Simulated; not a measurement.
## Molecular dynamics, with input and output: Si₃H₈O₂ (part 1 of 3)

System: Si₃H₈O₂.
Method: RKS B3LYP/def2-SVP.

It belongs to a series of runs on one base structure; here: dynamics from the start. Figures and captions count atoms from 1; the log counts them from 0 in places.

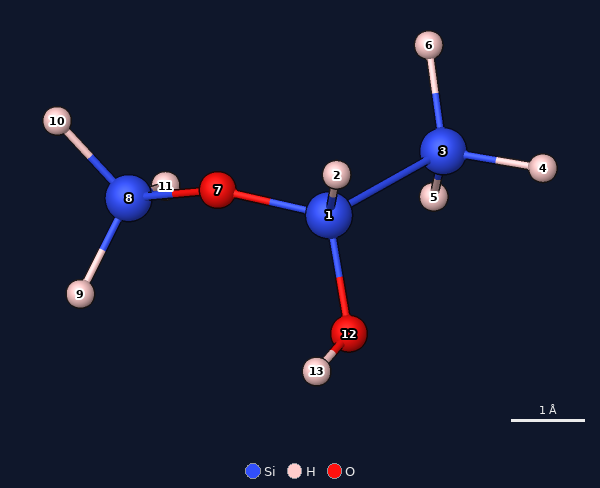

*The input geometry (ball-and-stick view, seen at a tilt; atoms are numbered from 1 in the order of the input).*

### Input
```yaml
crystal:
  periodic: [false, false, false]
  atoms:
    - { symbol: Si, position_ang: [-0.06254, -0.321299, 0.304254] }
    - { symbol: H, position_ang: [0.169176, -0.261491, 1.777081] }
    - { symbol: Si, position_ang: [1.885477, 0.051185, -0.959503] }
    - { symbol: H, position_ang: [2.938343, -0.943614, -0.594907] }
    - { symbol: H, position_ang: [1.594828, -0.064711, -2.419803] }
    - { symbol: H, position_ang: [2.418768, 1.421278, -0.691304] }
    - { symbol: O, position_ang: [-1.203442, 0.845405, -0.015051] }
    - { symbol: Si, position_ang: [-2.240348, 1.632028, -1.046418] }
    - { symbol: H, position_ang: [-3.465505, 0.809713, -1.272923] }
    - { symbol: H, position_ang: [-2.62891, 2.930175, -0.429122] }
    - { symbol: H, position_ang: [-1.580522, 1.890947, -2.36067] }
    - { symbol: O, position_ang: [-0.599283, -1.836405, -0.141948] }
    - { symbol: H, position_ang: [-1.303244, -2.236311, 0.384312] }
basis:
  gaussian: { orbitals: def2-SVP }
hamiltonian:
  xc: b3lyp
md:
  timestep: 1.0
  n_steps: 150
  ensemble: nvt_langevin
  temperature: 1000.0
  initial_velocities: maxwell_boltzmann
  seed: 706654
  friction: 0.005
```

Run as:
```bash
dft run input.yaml --threads 2 --pin off --max-ram 3072MiB --backend cpu --events-out ev --progress --plain --runs-dir out
```

### Log
```
Engine: dft, x86_64-unknown-linux-gnu
Functional definition: B3LYP
  parameter a0 = 0.2
  parameter ax = 0.72
  parameter ac = 0.81
  exchange = (1 - a0 - ax)*slater_x + ax*b88_x + a0*exact_x
  correlation = (1 - ac)*vwn_rpa_c + ac*lyp_c
1237 factors; integrals over basis functions are off by at most 4.0e-4 eV
mean field evaluation 1: about -27843.3759 eV, gradient 6.8e1 eV
mean field evaluation 2: about -27826.0389 eV, gradient 1.2e2 eV
mean field evaluation 4: about -27851.2327 eV, gradient 5.8e0 eV
mean field evaluation 8: about -27851.2916 eV, gradient 2.6e-2 eV
mean field -27851.29155645 eV, -1023.5160864160 hartree, gradient 4.8e-5 eV, S^2 0.000000; 0 other end points of the search recorded, 0 dependent functions left out
the calculation of the forces begins
reference -27851.29188640 eV, -1023.5160985415 hartree; 33, 33 occupied and 89, 89 virtual orbitals, 1237 factors
md step     0: t =     0.00 fs  T =   923.1 K  F+E_penalty+E_count = -27851.29155645 eV  E_kin = 1.551120 eV  (23 SCF iters)
these checks for a lower state are left out or cut short: starts, cluster_reference, orbital_swaps, neighbouring_geometries, increment
1237 factors; integrals over basis functions are off by at most 3.9e-4 eV
mean field evaluation 16: about -27851.1461 eV, gradient 4.6e-2 eV
mean field -27851.14396525 eV, -1023.5106625395 hartree, gradient 2.4e-5 eV, S^2 0.000000; 0 other end points of the search recorded, 0 dependent functions left out
the calculation of the forces begins
reference -27851.14429415 eV, -1023.5106746265 hartree; 33, 33 occupied and 89, 89 virtual orbitals, 1237 factors
md step     1: t =     1.00 fs  T =   866.6 K  F+E_penalty+E_count = -27851.14396525 eV  E_kin = 1.456219 eV  (25 SCF iters)
[... from here on the SCF iterations and repeated set-up lines of each step are left out, up to the last step ...]
md step     2: t =     2.00 fs  T =   753.0 K  F+E_penalty+E_count = -27850.89386876 eV  E_kin = 1.265398 eV  (24 SCF iters)
md step     3: t =     3.00 fs  T =   639.5 K  F+E_penalty+E_count = -27850.75348563 eV  E_kin = 1.074578 eV  (24 SCF iters)
md step     4: t =     4.00 fs  T =   531.6 K  F+E_penalty+E_count = -27850.60406558 eV  E_kin = 0.893233 eV  (24 SCF iters)
md step     5: t =     5.00 fs  T =   441.7 K  F+E_penalty+E_count = -27850.44128883 eV  E_kin = 0.742307 eV  (24 SCF iters)
md step     6: t =     6.00 fs  T =   379.4 K  F+E_penalty+E_count = -27850.34402995 eV  E_kin = 0.637462 eV  (24 SCF iters)
md step     7: t =     7.00 fs  T =   381.4 K  F+E_penalty+E_count = -27850.33549168 eV  E_kin = 0.640818 eV  (24 SCF iters)
md step     8: t =     8.00 fs  T =   405.3 K  F+E_penalty+E_count = -27850.35845350 eV  E_kin = 0.680985 eV  (24 SCF iters)
md step     9: t =     9.00 fs  T =   368.0 K  F+E_penalty+E_count = -27850.28313879 eV  E_kin = 0.618315 eV  (24 SCF iters)
md step    10: t =    10.00 fs  T =   244.8 K  F+E_penalty+E_count = -27850.05721748 eV  E_kin = 0.411313 eV  (24 SCF iters)
md step    11: t =    11.00 fs  T =   195.7 K  F+E_penalty+E_count = -27849.95912758 eV  E_kin = 0.328797 eV  (24 SCF iters)
md step    12: t =    12.00 fs  T =   302.1 K  F+E_penalty+E_count = -27850.15513341 eV  E_kin = 0.507716 eV  (24 SCF iters)
md step    13: t =    13.00 fs  T =   426.2 K  F+E_penalty+E_count = -27850.32758257 eV  E_kin = 0.716174 eV  (24 SCF iters)
md step    14: t =    14.00 fs  T =   442.8 K  F+E_penalty+E_count = -27850.37295786 eV  E_kin = 0.744106 eV  (24 SCF iters)
md step    15: t =    15.00 fs  T =   468.2 K  F+E_penalty+E_count = -27850.38772219 eV  E_kin = 0.786711 eV  (24 SCF iters)
md step    16: t =    16.00 fs  T =   469.1 K  F+E_penalty+E_count = -27850.44622691 eV  E_kin = 0.788316 eV  (24 SCF iters)
md step    17: t =    17.00 fs  T =   535.0 K  F+E_penalty+E_count = -27850.55722056 eV  E_kin = 0.899066 eV  (24 SCF iters)
md step    18: t =    18.00 fs  T =   552.4 K  F+E_penalty+E_count = -27850.61148503 eV  E_kin = 0.928187 eV  (24 SCF iters)
md step    19: t =    19.00 fs  T =   522.4 K  F+E_penalty+E_count = -27850.52217400 eV  E_kin = 0.877748 eV  (24 SCF iters)
md step    20: t =    20.00 fs  T =   566.4 K  F+E_penalty+E_count = -27850.58803305 eV  E_kin = 0.951842 eV  (24 SCF iters)
md step    21: t =    21.00 fs  T =   696.0 K  F+E_penalty+E_count = -27850.86719999 eV  E_kin = 1.169478 eV  (24 SCF iters)
md step    22: t =    22.00 fs  T =   702.0 K  F+E_penalty+E_count = -27850.90664547 eV  E_kin = 1.179599 eV  (25 SCF iters)
md step    23: t =    23.00 fs  T =   575.9 K  F+E_penalty+E_count = -27850.74138881 eV  E_kin = 0.967771 eV  (24 SCF iters)
md step    24: t =    24.00 fs  T =   502.9 K  F+E_penalty+E_count = -27850.59472783 eV  E_kin = 0.844980 eV  (25 SCF iters)
md step    25: t =    25.00 fs  T =   479.6 K  F+E_penalty+E_count = -27850.56724089 eV  E_kin = 0.805949 eV  (24 SCF iters)
md step    26: t =    26.00 fs  T =   478.8 K  F+E_penalty+E_count = -27850.59342909 eV  E_kin = 0.804564 eV  (24 SCF iters)
md step    27: t =    27.00 fs  T =   396.2 K  F+E_penalty+E_count = -27850.49927166 eV  E_kin = 0.665786 eV  (24 SCF iters)
md step    28: t =    28.00 fs  T =   335.0 K  F+E_penalty+E_count = -27850.39985903 eV  E_kin = 0.562946 eV  (24 SCF iters)
md step    29: t =    29.00 fs  T =   430.9 K  F+E_penalty+E_count = -27850.55416165 eV  E_kin = 0.724072 eV  (24 SCF iters)
md step    30: t =    30.00 fs  T =   486.4 K  F+E_penalty+E_count = -27850.63922484 eV  E_kin = 0.817335 eV  (24 SCF iters)
md step    31: t =    31.00 fs  T =   451.0 K  F+E_penalty+E_count = -27850.53690083 eV  E_kin = 0.757788 eV  (24 SCF iters)
md step    32: t =    32.00 fs  T =   352.9 K  F+E_penalty+E_count = -27850.43796263 eV  E_kin = 0.592931 eV  (24 SCF iters)
md step    33: t =    33.00 fs  T =   356.0 K  F+E_penalty+E_count = -27850.47546506 eV  E_kin = 0.598282 eV  (24 SCF iters)
md step    34: t =    34.00 fs  T =   438.9 K  F+E_penalty+E_count = -27850.62065456 eV  E_kin = 0.737536 eV  (24 SCF iters)
md step    35: t =    35.00 fs  T =   461.4 K  F+E_penalty+E_count = -27850.70401161 eV  E_kin = 0.775271 eV  (24 SCF iters)
md step    36: t =    36.00 fs  T =   474.4 K  F+E_penalty+E_count = -27850.72354182 eV  E_kin = 0.797099 eV  (24 SCF iters)
md step    37: t =    37.00 fs  T =   592.4 K  F+E_penalty+E_count = -27850.89502874 eV  E_kin = 0.995441 eV  (24 SCF iters)
md step    38: t =    38.00 fs  T =   706.0 K  F+E_penalty+E_count = -27851.02533906 eV  E_kin = 1.186397 eV  (24 SCF iters)
md step    39: t =    39.00 fs  T =   641.6 K  F+E_penalty+E_count = -27850.93045390 eV  E_kin = 1.078109 eV  (24 SCF iters)
md step    40: t =    40.00 fs  T =   578.9 K  F+E_penalty+E_count = -27850.73886367 eV  E_kin = 0.972737 eV  (24 SCF iters)
md step    41: t =    41.00 fs  T =   506.4 K  F+E_penalty+E_count = -27850.61963071 eV  E_kin = 0.851023 eV  (24 SCF iters)
md step    42: t =    42.00 fs  T =   471.6 K  F+E_penalty+E_count = -27850.61681958 eV  E_kin = 0.792525 eV  (24 SCF iters)
md step    43: t =    43.00 fs  T =   470.2 K  F+E_penalty+E_count = -27850.65497669 eV  E_kin = 0.790084 eV  (24 SCF iters)
md step    44: t =    44.00 fs  T =   472.2 K  F+E_penalty+E_count = -27850.65106643 eV  E_kin = 0.793510 eV  (24 SCF iters)
md step    45: t =    45.00 fs  T =   502.6 K  F+E_penalty+E_count = -27850.65384779 eV  E_kin = 0.844528 eV  (24 SCF iters)
md step    46: t =    46.00 fs  T =   515.0 K  F+E_penalty+E_count = -27850.67112798 eV  E_kin = 0.865405 eV  (24 SCF iters)
md step    47: t =    47.00 fs  T =   470.7 K  F+E_penalty+E_count = -27850.58191489 eV  E_kin = 0.791037 eV  (25 SCF iters)
md step    48: t =    48.00 fs  T =   356.9 K  F+E_penalty+E_count = -27850.41292292 eV  E_kin = 0.599738 eV  (25 SCF iters)
md step    49: t =    49.00 fs  T =   321.3 K  F+E_penalty+E_count = -27850.28907457 eV  E_kin = 0.539823 eV  (25 SCF iters)
md step    50: t =    50.00 fs  T =   328.7 K  F+E_penalty+E_count = -27850.30377688 eV  E_kin = 0.552372 eV  (23 SCF iters)
md step    51: t =    51.00 fs  T =   386.1 K  F+E_penalty+E_count = -27850.42393262 eV  E_kin = 0.648832 eV  (24 SCF iters)
md step    52: t =    52.00 fs  T =   457.7 K  F+E_penalty+E_count = -27850.53489260 eV  E_kin = 0.769160 eV  (25 SCF iters)
md step    53: t =    53.00 fs  T =   524.0 K  F+E_penalty+E_count = -27850.59269383 eV  E_kin = 0.880476 eV  (24 SCF iters)
md step    54: t =    54.00 fs  T =   529.7 K  F+E_penalty+E_count = -27850.64507685 eV  E_kin = 0.890036 eV  (24 SCF iters)
md step    55: t =    55.00 fs  T =   533.5 K  F+E_penalty+E_count = -27850.61319188 eV  E_kin = 0.896430 eV  (24 SCF iters)
md step    56: t =    56.00 fs  T =   494.6 K  F+E_penalty+E_count = -27850.48578197 eV  E_kin = 0.831166 eV  (25 SCF iters)
md step    57: t =    57.00 fs  T =   463.7 K  F+E_penalty+E_count = -27850.41390102 eV  E_kin = 0.779260 eV  (24 SCF iters)
md step    58: t =    58.00 fs  T =   481.9 K  F+E_penalty+E_count = -27850.48366220 eV  E_kin = 0.809822 eV  (24 SCF iters)
md step    59: t =    59.00 fs  T =   586.1 K  F+E_penalty+E_count = -27850.62792163 eV  E_kin = 0.984813 eV  (27 SCF iters)
md step    60: t =    60.00 fs  T =   656.1 K  F+E_penalty+E_count = -27850.71452460 eV  E_kin = 1.102555 eV  (24 SCF iters)
md step    61: t =    61.00 fs  T =   643.4 K  F+E_penalty+E_count = -27850.67596172 eV  E_kin = 1.081117 eV  (24 SCF iters)
md step    62: t =    62.00 fs  T =   586.0 K  F+E_penalty+E_count = -27850.61625577 eV  E_kin = 0.984778 eV  (25 SCF iters)
md step    63: t =    63.00 fs  T =   561.8 K  F+E_penalty+E_count = -27850.56571946 eV  E_kin = 0.944113 eV  (24 SCF iters)
md step    64: t =    64.00 fs  T =   479.1 K  F+E_penalty+E_count = -27850.44549563 eV  E_kin = 0.805109 eV  (24 SCF iters)
md step    65: t =    65.00 fs  T =   435.7 K  F+E_penalty+E_count = -27850.33088190 eV  E_kin = 0.732117 eV  (24 SCF iters)
md step    66: t =    66.00 fs  T =   471.0 K  F+E_penalty+E_count = -27850.34984278 eV  E_kin = 0.791457 eV  (24 SCF iters)
md step    67: t =    67.00 fs  T =   551.8 K  F+E_penalty+E_count = -27850.50349010 eV  E_kin = 0.927233 eV  (24 SCF iters)
md step    68: t =    68.00 fs  T =   601.9 K  F+E_penalty+E_count = -27850.64947375 eV  E_kin = 1.011429 eV  (24 SCF iters)
md step    69: t =    69.00 fs  T =   577.8 K  F+E_penalty+E_count = -27850.63904180 eV  E_kin = 0.970959 eV  (24 SCF iters)
md step    70: t =    70.00 fs  T =   533.8 K  F+E_penalty+E_count = -27850.49427634 eV  E_kin = 0.897064 eV  (24 SCF iters)
md step    71: t =    71.00 fs  T =   511.7 K  F+E_penalty+E_count = -27850.43339793 eV  E_kin = 0.859801 eV  (24 SCF iters)
md step    72: t =    72.00 fs  T =   488.0 K  F+E_penalty+E_count = -27850.43841656 eV  E_kin = 0.819992 eV  (24 SCF iters)
md step    73: t =    73.00 fs  T =   480.5 K  F+E_penalty+E_count = -27850.41986237 eV  E_kin = 0.807496 eV  (24 SCF iters)
md step    74: t =    74.00 fs  T =   506.8 K  F+E_penalty+E_count = -27850.42998112 eV  E_kin = 0.851574 eV  (24 SCF iters)
md step    75: t =    75.00 fs  T =   584.1 K  F+E_penalty+E_count = -27850.50675968 eV  E_kin = 0.981530 eV  (24 SCF iters)
md step    76: t =    76.00 fs  T =   653.6 K  F+E_penalty+E_count = -27850.59215378 eV  E_kin = 1.098222 eV  (24 SCF iters)
md step    77: t =    77.00 fs  T =   657.0 K  F+E_penalty+E_count = -27850.55508557 eV  E_kin = 1.103953 eV  (24 SCF iters)
md step    78: t =    78.00 fs  T =   531.1 K  F+E_penalty+E_count = -27850.35861447 eV  E_kin = 0.892399 eV  (24 SCF iters)
md step    79: t =    79.00 fs  T =   490.1 K  F+E_penalty+E_count = -27850.24387218 eV  E_kin = 0.823635 eV  (24 SCF iters)
md step    80: t =    80.00 fs  T =   478.4 K  F+E_penalty+E_count = -27850.27437382 eV  E_kin = 0.803918 eV  (24 SCF iters)
md step    81: t =    81.00 fs  T =   518.4 K  F+E_penalty+E_count = -27850.32313056 eV  E_kin = 0.871059 eV  (25 SCF iters)
md step    82: t =    82.00 fs  T =   559.6 K  F+E_penalty+E_count = -27850.39121858 eV  E_kin = 0.940260 eV  (26 SCF iters)
md step    83: t =    83.00 fs  T =   644.9 K  F+E_penalty+E_count = -27850.48883203 eV  E_kin = 1.083695 eV  (25 SCF iters)
md step    84: t =    84.00 fs  T =   687.0 K  F+E_penalty+E_count = -27850.54325074 eV  E_kin = 1.154444 eV  (24 SCF iters)
md step    85: t =    85.00 fs  T =   632.8 K  F+E_penalty+E_count = -27850.47518366 eV  E_kin = 1.063386 eV  (24 SCF iters)
md step    86: t =    86.00 fs  T =   545.7 K  F+E_penalty+E_count = -27850.30488041 eV  E_kin = 0.916957 eV  (23 SCF iters)
md step    87: t =    87.00 fs  T =   461.4 K  F+E_penalty+E_count = -27850.21617106 eV  E_kin = 0.775305 eV  (24 SCF iters)
md step    88: t =    88.00 fs  T =   509.2 K  F+E_penalty+E_count = -27850.29414759 eV  E_kin = 0.855670 eV  (24 SCF iters)
md step    89: t =    89.00 fs  T =   551.6 K  F+E_penalty+E_count = -27850.35716439 eV  E_kin = 0.926924 eV  (24 SCF iters)
md step    90: t =    90.00 fs  T =   550.1 K  F+E_penalty+E_count = -27850.38075361 eV  E_kin = 0.924404 eV  (24 SCF iters)
md step    91: t =    91.00 fs  T =   599.1 K  F+E_penalty+E_count = -27850.44097706 eV  E_kin = 1.006746 eV  (24 SCF iters)
md step    92: t =    92.00 fs  T =   654.3 K  F+E_penalty+E_count = -27850.52531538 eV  E_kin = 1.099414 eV  (25 SCF iters)
md step    93: t =    93.00 fs  T =   672.6 K  F+E_penalty+E_count = -27850.52448354 eV  E_kin = 1.130242 eV  (24 SCF iters)
md step    94: t =    94.00 fs  T =   613.5 K  F+E_penalty+E_count = -27850.36510197 eV  E_kin = 1.030919 eV  (24 SCF iters)
md step    95: t =    95.00 fs  T =   516.3 K  F+E_penalty+E_count = -27850.21602082 eV  E_kin = 0.867639 eV  (24 SCF iters)
md step    96: t =    96.00 fs  T =   542.2 K  F+E_penalty+E_count = -27850.29469945 eV  E_kin = 0.911142 eV  (24 SCF iters)
md step    97: t =    97.00 fs  T =   637.3 K  F+E_penalty+E_count = -27850.42853041 eV  E_kin = 1.070921 eV  (24 SCF iters)
md step    98: t =    98.00 fs  T =   672.1 K  F+E_penalty+E_count = -27850.43417219 eV  E_kin = 1.129303 eV  (23 SCF iters)
md step    99: t =    99.00 fs  T =   640.3 K  F+E_penalty+E_count = -27850.35413870 eV  E_kin = 1.076023 eV  (24 SCF iters)
md step   100: t =   100.00 fs  T =   620.8 K  F+E_penalty+E_count = -27850.28745153 eV  E_kin = 1.043235 eV  (24 SCF iters)
md step   101: t =   101.00 fs  T =   586.9 K  F+E_penalty+E_count = -27850.26005287 eV  E_kin = 0.986193 eV  (24 SCF iters)
md step   102: t =   102.00 fs  T =   611.0 K  F+E_penalty+E_count = -27850.23859056 eV  E_kin = 1.026634 eV  (24 SCF iters)
md step   103: t =   103.00 fs  T =   656.7 K  F+E_penalty+E_count = -27850.17219936 eV  E_kin = 1.103453 eV  (24 SCF iters)
md step   104: t =   104.00 fs  T =   665.6 K  F+E_penalty+E_count = -27850.15937834 eV  E_kin = 1.118433 eV  (25 SCF iters)
md step   105: t =   105.00 fs  T =   740.0 K  F+E_penalty+E_count = -27850.27878617 eV  E_kin = 1.243449 eV  (23 SCF iters)
md step   106: t =   106.00 fs  T =   784.4 K  F+E_penalty+E_count = -27850.38958542 eV  E_kin = 1.318062 eV  (23 SCF iters)
md step   107: t =   107.00 fs  T =   827.3 K  F+E_penalty+E_count = -27850.42929262 eV  E_kin = 1.390171 eV  (24 SCF iters)
md step   108: t =   108.00 fs  T =   824.4 K  F+E_penalty+E_count = -27850.42744192 eV  E_kin = 1.385386 eV  (23 SCF iters)
md step   109: t =   109.00 fs  T =   830.9 K  F+E_penalty+E_count = -27850.42276264 eV  E_kin = 1.396222 eV  (24 SCF iters)
md step   110: t =   110.00 fs  T =   836.0 K  F+E_penalty+E_count = -27850.41988868 eV  E_kin = 1.404782 eV  (24 SCF iters)
md step   111: t =   111.00 fs  T =   820.1 K  F+E_penalty+E_count = -27850.39269928 eV  E_kin = 1.378024 eV  (24 SCF iters)
md step   112: t =   112.00 fs  T =   837.5 K  F+E_penalty+E_count = -27850.35422797 eV  E_kin = 1.407237 eV  (24 SCF iters)
md step   113: t =   113.00 fs  T =   857.8 K  F+E_penalty+E_count = -27850.38013567 eV  E_kin = 1.441350 eV  (24 SCF iters)
md step   114: t =   114.00 fs  T =   893.3 K  F+E_penalty+E_count = -27850.42328144 eV  E_kin = 1.501156 eV  (24 SCF iters)
md step   115: t =   115.00 fs  T =   894.8 K  F+E_penalty+E_count = -27850.36624836 eV  E_kin = 1.503555 eV  (24 SCF iters)
md step   116: t =   116.00 fs  T =   838.0 K  F+E_penalty+E_count = -27850.22550374 eV  E_kin = 1.408078 eV  (24 SCF iters)
md step   117: t =   117.00 fs  T =   747.6 K  F+E_penalty+E_count = -27850.10022995 eV  E_kin = 1.256269 eV  (24 SCF iters)
md step   118: t =   118.00 fs  T =   719.6 K  F+E_penalty+E_count = -27850.02094916 eV  E_kin = 1.209209 eV  (25 SCF iters)
md step   119: t =   119.00 fs  T =   638.2 K  F+E_penalty+E_count = -27849.93572710 eV  E_kin = 1.072441 eV  (24 SCF iters)
md step   120: t =   120.00 fs  T =   576.0 K  F+E_penalty+E_count = -27849.83737836 eV  E_kin = 0.967874 eV  (24 SCF iters)
md step   121: t =   121.00 fs  T =   627.1 K  F+E_penalty+E_count = -27849.86450847 eV  E_kin = 1.053694 eV  (24 SCF iters)
md step   122: t =   122.00 fs  T =   710.4 K  F+E_penalty+E_count = -27850.01068100 eV  E_kin = 1.193666 eV  (24 SCF iters)
md step   123: t =   123.00 fs  T =   793.8 K  F+E_penalty+E_count = -27850.11359557 eV  E_kin = 1.333912 eV  (25 SCF iters)
md step   124: t =   124.00 fs  T =   815.4 K  F+E_penalty+E_count = -27850.14424997 eV  E_kin = 1.370161 eV  (24 SCF iters)
md step   125: t =   125.00 fs  T =   820.5 K  F+E_penalty+E_count = -27850.13789139 eV  E_kin = 1.378672 eV  (26 SCF iters)
md step   126: t =   126.00 fs  T =   802.7 K  F+E_penalty+E_count = -27850.13211171 eV  E_kin = 1.348781 eV  (24 SCF iters)
md step   127: t =   127.00 fs  T =   866.7 K  F+E_penalty+E_count = -27850.15457796 eV  E_kin = 1.456320 eV  (26 SCF iters)
md step   128: t =   128.00 fs  T =   911.8 K  F+E_penalty+E_count = -27850.19721004 eV  E_kin = 1.532111 eV  (24 SCF iters)
md step   129: t =   129.00 fs  T =   969.8 K  F+E_penalty+E_count = -27850.31328881 eV  E_kin = 1.629570 eV  (25 SCF iters)
md step   130: t =   130.00 fs  T =  1104.3 K  F+E_penalty+E_count = -27850.52314651 eV  E_kin = 1.855676 eV  (25 SCF iters)
md step   131: t =   131.00 fs  T =  1190.9 K  F+E_penalty+E_count = -27850.61897041 eV  E_kin = 2.001243 eV  (25 SCF iters)
md step   132: t =   132.00 fs  T =  1127.8 K  F+E_penalty+E_count = -27850.52347292 eV  E_kin = 1.895148 eV  (25 SCF iters)
md step   133: t =   133.00 fs  T =  1045.7 K  F+E_penalty+E_count = -27850.35203405 eV  E_kin = 1.757173 eV  (25 SCF iters)
md step   134: t =   134.00 fs  T =   985.4 K  F+E_penalty+E_count = -27850.19580956 eV  E_kin = 1.655825 eV  (23 SCF iters)
md step   135: t =   135.00 fs  T =   915.4 K  F+E_penalty+E_count = -27850.09179810 eV  E_kin = 1.538218 eV  (24 SCF iters)
md step   136: t =   136.00 fs  T =   926.7 K  F+E_penalty+E_count = -27850.05677603 eV  E_kin = 1.557125 eV  (24 SCF iters)
md step   137: t =   137.00 fs  T =   910.9 K  F+E_penalty+E_count = -27850.05259482 eV  E_kin = 1.530734 eV  (24 SCF iters)
md step   138: t =   138.00 fs  T =   949.7 K  F+E_penalty+E_count = -27850.09542029 eV  E_kin = 1.595940 eV  (25 SCF iters)
md step   139: t =   139.00 fs  T =  1020.5 K  F+E_penalty+E_count = -27850.16585630 eV  E_kin = 1.714812 eV  (24 SCF iters)
md step   140: t =   140.00 fs  T =   987.3 K  F+E_penalty+E_count = -27850.09897687 eV  E_kin = 1.658970 eV  (24 SCF iters)
md step   141: t =   141.00 fs  T =   904.6 K  F+E_penalty+E_count = -27849.91479697 eV  E_kin = 1.520054 eV  (24 SCF iters)
md step   142: t =   142.00 fs  T =   836.8 K  F+E_penalty+E_count = -27849.77586672 eV  E_kin = 1.406166 eV  (24 SCF iters)
md step   143: t =   143.00 fs  T =   858.4 K  F+E_penalty+E_count = -27849.79735210 eV  E_kin = 1.442429 eV  (24 SCF iters)
md step   144: t =   144.00 fs  T =   892.0 K  F+E_penalty+E_count = -27849.96547701 eV  E_kin = 1.498889 eV  (24 SCF iters)
md step   145: t =   145.00 fs  T =  1014.0 K  F+E_penalty+E_count = -27850.16192675 eV  E_kin = 1.703940 eV  (24 SCF iters)
md step   146: t =   146.00 fs  T =  1086.7 K  F+E_penalty+E_count = -27850.28063445 eV  E_kin = 1.826062 eV  (23 SCF iters)
md step   147: t =   147.00 fs  T =  1138.0 K  F+E_penalty+E_count = -27850.36032862 eV  E_kin = 1.912297 eV  (24 SCF iters)
```

Timing: the B3LYP/def2-SVP dynamics run behind this (13 atoms in its input) took 4.5 min of wall time on 2 threads of Intel Xeon 6975P-C (Granite Rapids), with a peak memory of 0.31 GiB. The host was shared, and the program was a development build.
